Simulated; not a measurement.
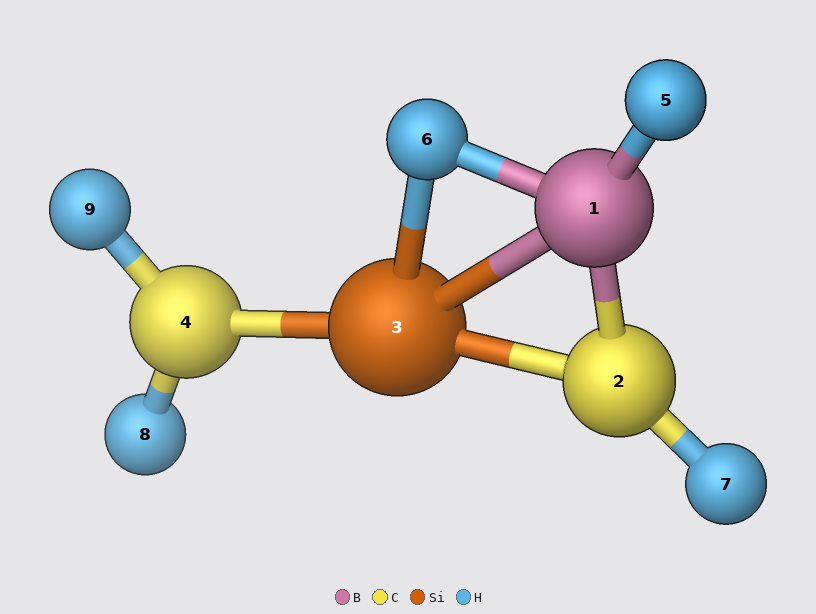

Atoms carry their numbers in the input. Computed geometry: PBE-D4/def2-SVP optimisation. No frequency run is at hand to confirm it as a minimum.

List the bonds and their lengths.

```json
{"bond": "B1–C2", "length (Å)": "1.459"}
{"bond": "B1–Si3", "length (Å)": "2.099"}
{"bond": "B1–H5", "length (Å)": "1.209"}
{"bond": "B1–H6", "length (Å)": "1.353"}
{"bond": "C2–Si3", "length (Å)": "1.761"}
{"bond": "C2–H7", "length (Å)": "1.093"}
{"bond": "Si3–C4", "length (Å)": "1.710"}
{"bond": "Si3–H6", "length (Å)": "1.697"}
{"bond": "C4–H8", "length (Å)": "1.100"}
{"bond": "C4–H9", "length (Å)": "1.098"}
```

Cost: the calculation behind this (9 atoms in its input) needed 15 s (wall time) on 2 threads of Arm Neoverse V2. The host was shared with other jobs. The program was a development build.
